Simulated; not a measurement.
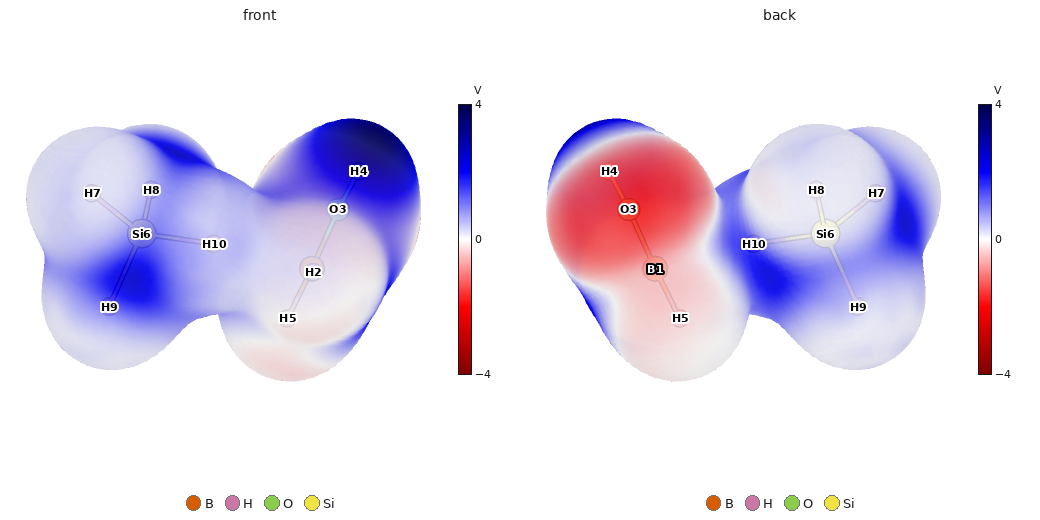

*BH₃O···SiH₄. The molecular electrostatic potential painted on the density surface at 0.004 e/bohr³, seen from the front and from behind; red is negative and blue positive.*

Not at a stationary point (largest force 0.6 eV/Å).

Method: RHF/def2-SVP.

The calculation's input:

```
crystal:
  periodic: [false, false, false]
  atoms:
    - { symbol: B, position_ang: [0.0, 0.0, 0.0] }
    - { symbol: H, position_ang: [0.0, 0.0, 1.54] }
    - { symbol: O, position_ang: [1.2211, 0.0, -0.705] }
    - { symbol: H, position_ang: [1.5209, -0.9519, -0.8599] }
    - { symbol: H, position_ang: [-1.0305, 0.0, -0.595] }
    - { symbol: Si, position_ang: [0.1008, 2.1328, 0.7095] }
    - { symbol: H, position_ang: [0.6771, 2.1737, 2.0503] }
    - { symbol: H, position_ang: [0.9351, 2.9107, -0.2019] }
    - { symbol: H, position_ang: [-1.2441, 2.7001, 0.741] }
    - { symbol: H, position_ang: [0.0412, 0.871, 1.6809] }
basis:
  gaussian: { orbitals: def2-SVP }
hamiltonian:
  xc: hf
relax:
  f_tol: 0.15
  max_steps: 25
  restrain:
    - { distance: [0, 5], at: 3.15, k: 30.0 }
    - { distance: [9, 1], at: 1.86, k: 30.0 }
    - { distance: [0, 1], at: 1.19, k: 30.0 }
    - { distance: [9, 5], at: 1.46, k: 30.0 }
output:
  orbitals: {}
```

Command:

```sh
dft run input.yaml --threads 1 --pin off --max-ram 2048MiB --backend cpu --events-out ev --progress --plain --runs-dir out
```

The fields are those of the run's last geometry, not of the input's.

### Which sites attract a positive test charge, and which a negative one?

A positive charge is drawn to the negative regions and a negative charge to the positive ones. The most negative region (about −1.7 V, or −39 kcal/mol for a unit charge) lies over O3, the most positive (about +3.7 V, or +85 kcal/mol for a unit charge) over H4. O3 is a likely acceptor of a hydrogen bond.

Time and hardware: the run behind this (10 atoms in its input) took 16 s of wall time on one thread of Arm Neoverse V2, with a peak memory of 0.13 GiB. The host was shared with other jobs. The program was a development build.
